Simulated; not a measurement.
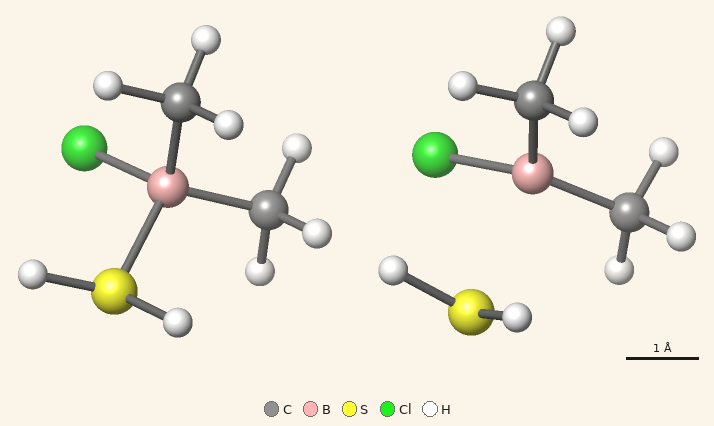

Two geometries of C2H8BClS (coarse preliminary run), drawn at one scale. One is the start of a relaxation, the other its converged end. Style: ball-and-stick. Shown from a free direction.

Method: RKS PBE-D4/def2-SVP. (force threshold 0.03 eV/Å; at most 200 steps)

### Which one is relaxed?

The right one is the relaxed one. The start comes from a force field. The energy falls by 30.2 kcal/mol in 7 accepted moves (8 points after the start). Largest force component: 5 eV/Å at the start, 0.021 eV/Å at the end. The line search rejected the trial step at point 4 of the run, counted from 0. The atom that moves furthest after the best rigid fit is an H atom (0.32 Å). By element the largest moves are H 0.32 Å, S 0.30 Å, B 0.24 Å, C 0.15 Å, Cl 0.13 Å. Some distances before and after: B–S 1.866 → 2.330 Å, H–S 1.258 → 1.363 Å, Cl–S 3.020 → 3.125 Å, C–H 1.184 → 1.108 Å. Bond angles that change, for instance: H–S–H 112.2° → 92.2°, C–B–C 107.6° → 120.8°, C–B–Cl 109.1° → 114.9°. Cost: 51 s on 4 threads of Intel Xeon @ 2.50GHz, on a shared host.
